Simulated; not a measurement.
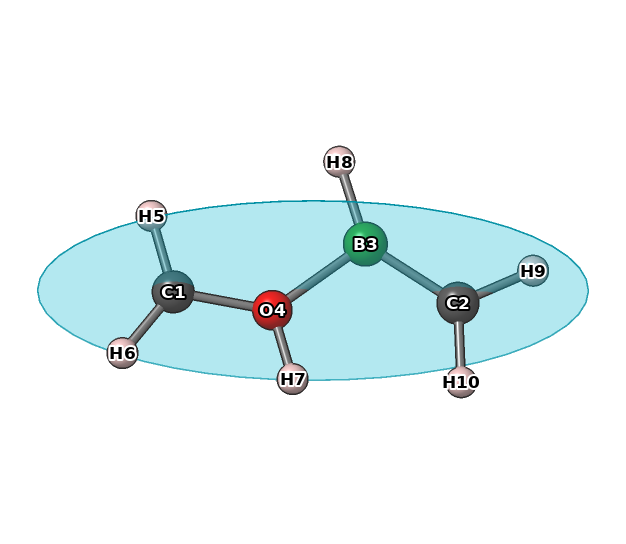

A disc through the centre of mass is drawn in. Distant atoms are faded towards the background colour. The species has charge +1 and is a spin singlet. The computed structure is the end point of a PBE0-D4/def2-TZVP optimisation. No frequency run is at hand to confirm it as a minimum.

Is the plane of the disc a mirror plane of the structure?

Answer. No. The point group is Cs, with 1 mirror plane, and this plane isn't one of its mirror planes.

Cost: the PBE0-D4/def2-TZVP run behind this (10 atoms in its input) took 24 s (wall time) on 2 threads of Arm Neoverse V2. The host was shared, and the program was a development build.
